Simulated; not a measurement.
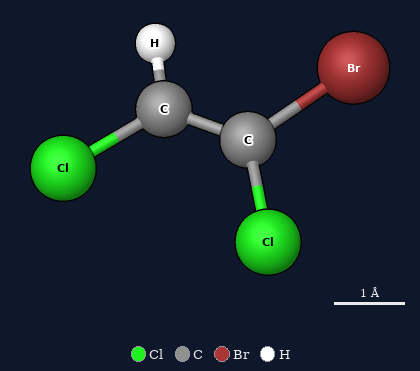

The structure (ball-and-stick view, seen at a tilt).

## Single-point calculation of C$_{2}$HBrCl$_{2}$ (charge +1)

- system: C$_{2}$HBrCl$_{2}$, charge +1, multiplicity 2
- method: revPBE/6-31G*, UKS

The geometry is that of the parent species in another charge or spin state. The geometry comes from this level: PBE0-D4/def2-TZVP.

Input
```yaml
crystal:
  periodic: [false, false, false]
  atoms:
    - {symbol: Cl, position_ang: [0.092500, -1.867200, 1.102500]}
    - {symbol: C, position_ang: [0.314300, -0.247500, 0.625100]}
    - {symbol: C, position_ang: [-0.215500, 0.276600, -0.474600]}
    - {symbol: Cl, position_ang: [-1.191200, -0.581700, -1.569200]}
    - {symbol: Br, position_ang: [0.106800, 2.079600, -0.888400]}
    - {symbol: H, position_ang: [0.928000, 0.349200, 1.284800]}
basis:
  gaussian: {orbitals: 6-31G_st_-spherical.json}
total_charge: 1
magnetization: {spin_polarized: true, initial_magnetization: 1}
hamiltonian: {xc: {name: revPBE}}
accuracy: high
output: {orbitals: {seedname: orbitals}}
```

Launched with:
```bash
dft run input.yaml --threads 1 --pin off --max-ram 2610MiB --events-out events.jsonl --progress --plain --runs-dir runs
```

The program's output
```
Functional definition: revPBE
  name "revPBE"
  parameter kappa = 1.245
  parameter beta = 0.06672455060314922
  exchange = pbe_x(kappa = kappa, mu = beta*pi^2/3)
  correlation = pbe_c(beta = beta)
2061 factors; integrals over basis functions are off by at most 1.2e-8 eV
mean field evaluation 1: about -97140.0099 eV, gradient 4.6e1 eV
mean field evaluation 2: about -97104.5401 eV, gradient 8.8e1 eV
mean field evaluation 4: about -97148.3445 eV, gradient 1.9e1 eV
mean field evaluation 8: about -97151.4522 eV, gradient 1.4e-1 eV
mean field evaluation 16: about -97151.4426 eV, gradient 2.5e-4 eV
mean field evaluation 32: about -97150.0562 eV, gradient 4.2e-1 eV
mean field -97151.44261533 eV, -3570.2496645005 hartree, gradient 4.3e-8 eV, S^2 0.751094; 3 other end points of the search recorded, 0 dependent functions left out
reference -97151.44261879 eV, -3570.2496646275 hartree; 41, 40 occupied and 57, 58 virtual orbitals, 2061 factors
Total energy: -97151.44261879 eV, -3570.2496646275 hartree
```

Results in brief

| quantity | value |
| --- | --- |
| outcome | converged |
| total energy | −3570.249665 hartree |
| basis functions | 98 |
| ⟨S²⟩ | 0.751 |
| SCF solution under orbital rotations | stable |
| HOMO (either spin) | −12.42 eV |
| LUMO (either spin) | −11.79 eV |
| hardware | 1 thread of Arm Neoverse V1, 112 GiB of memory available, shared host |
| wall time | 23 s |
| peak memory | 0.31 GiB |
